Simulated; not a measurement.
System: Zn2SeS (ordered alloy on zincblende lattice), space group R3m (No. 160), 4 atoms in the primitive cell, relaxed with r2SCAN; a = 3.908 Å, c = 19.162 Å (hexagonal axes). Starting point: PBE, built-in PAW set, no spin polarisation, no spin-orbit coupling, 4×4×4 k mesh, 420 eV cutoff, fixed occupations. Many-body step: G0W0 with empty bands 252, screening cutoff 120 eV and frequency treatment contour deformation.

In PBE the smallest gap over these k points is 1.48 eV, with direct gaps of 1.48 eV at Γ, 2.92 eV at Z and 3.68 eV at F.

What does G0W0 give?

Answer. Over the k points that were corrected, the smallest gap goes from 1.48 eV in PBE (direct at Γ) to 2.61 eV in G0W0 (direct at Γ), a change of +1.13 eV (+77 %). Counted from the valence top, the lowest empty level moves by +1.13 eV at Γ, +1.20 eV at Z and +1.14 eV at F; over the 6 points that were corrected the shifts run from +1.08 to +1.20 eV: a spread of 0.12 eV on a mean of 1.14 eV, so one scissor shift describes this level well. Only two empty levels a point were corrected, so a higher one could drop under them. The quasiparticle weight (renormalisation factor) lies between 0.76 and 0.79 for the top filled and first empty levels.

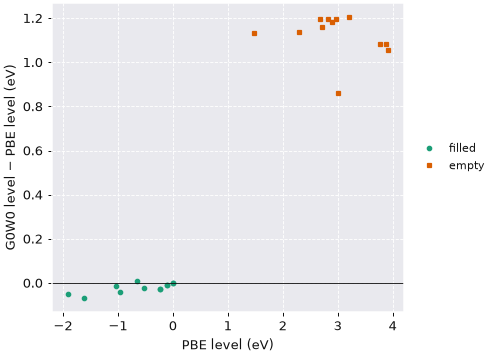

Change of each level from PBE to G0W0 against its PBE energy, both sets counted from their own valence top.

| k point | PBE direct gap (eV) | G0W0 direct gap (eV) |
| --- | --- | --- |
| Γ | 1.48 | 2.61 |
| Z | 2.92 | 4.15 |
| F | 3.68 | 4.86 |

The k mesh is coarse (spacing up to 0.47 Å⁻¹), so the values aren't converged. The filled d shell of Zn makes GW gaps converge slowly, so they lie under their value at the basis limit. Spin-orbit coupling is left out, which matters for Se. The cell was built by a generator and needn't be a form met in nature. Bands, cutoffs and mesh are finite, so these values aren't at the basis limit.

The run behind this (4 atoms in its input) took 1.7 min of wall time on 2 threads of Intel Xeon 6975P-C (Granite Rapids), with a peak memory of 0.84 GiB. Command: `dft run input.yaml --threads 2 --pin off --max-ram 2211MiB --backend cpu --events-out ev --progress --plain --runs-dir out`. The host was shared, so the time is rough. The program was a development build.
